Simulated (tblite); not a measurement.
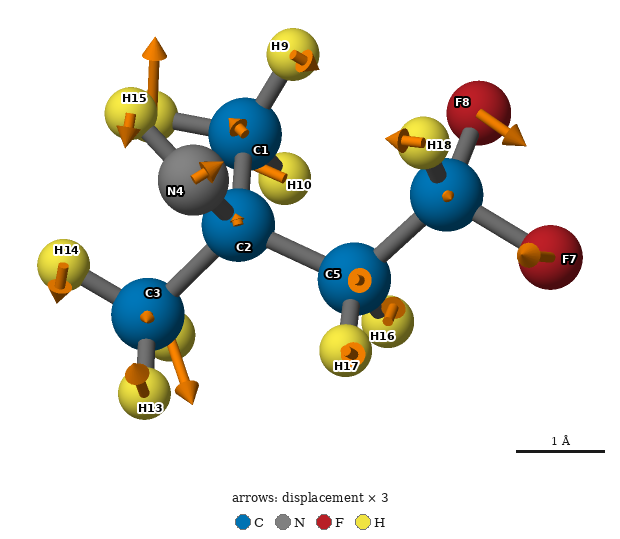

This is a relaxation of C5H10F2N (multiplicity 2). The starting structure is drawn; orange arrows show the displacements, magnified 3 times. The two geometries are superimposed by the best rigid fit.

A ball-and-stick model, seen at a tilt.

All numbers below come from GFN2-xTB geometry optimisation, gas phase (tblite 0.8.0). 

What did the optimiser do to the structure, and how much energy did it gain?

After 82 geometry steps the energy has fallen by 0.497 eV. The largest moves after the best rigid fit, 0.33 Å, are those of H atoms. By element the largest moves are H 0.33 Å, F 0.32 Å, C 0.15 Å, N 0.14 Å. Near-neighbour distances that change, for instance: C–C 1.489 → 1.541 Å, C–N 1.442 → 1.398 Å, C–C 1.503 → 1.546 Å, C–F 1.399 → 1.357 Å. Bond angles that change, for instance: C–C–H 104.7° → 110.1°, H–C–H 103.7° → 109.0°, C–C–H 115.2° → 110.0°. The run took 0.38 s on 1 thread of Arm Neoverse V2, with other jobs on the host.
